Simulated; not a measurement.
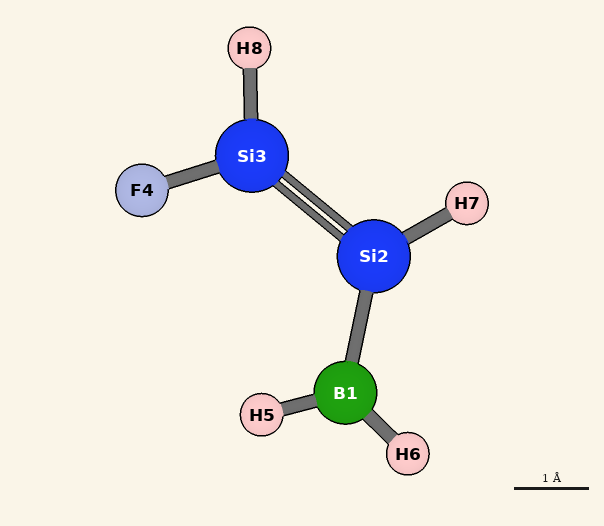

Numbered structure. The geometry was computed by an optimisation with PBE0-D4/def2-TZVP. No frequency run is at hand to confirm it as a minimum.

**What is the geometry at B1?**

B1 has 3 neighbours (Si2 at 1.93, H5 at 1.19, H6 at 1.19 Å); the arrangement is trigonal planar.

**What is the geometry at Si2?**

Si2 has 3 neighbours (B1 at 1.93, Si3 at 2.16, H7 at 1.48 Å); the arrangement is trigonal planar.

**How are the neighbours of atom 3 arranged?**

Si3 has 3 neighbours (Si2 at 2.16, F4 at 1.59, H8 at 1.48 Å); the arrangement is trigonal planar.

**What is the dihedral angle B1–Si2–Si3–F4?**

0° in size, that is syn (eclipsed).

The PBE0-D4/def2-TZVP relaxation behind this (8 atoms in its input) needed 29 s on 2 threads of Arm Neoverse V2. The host was shared, and the program was a development build.
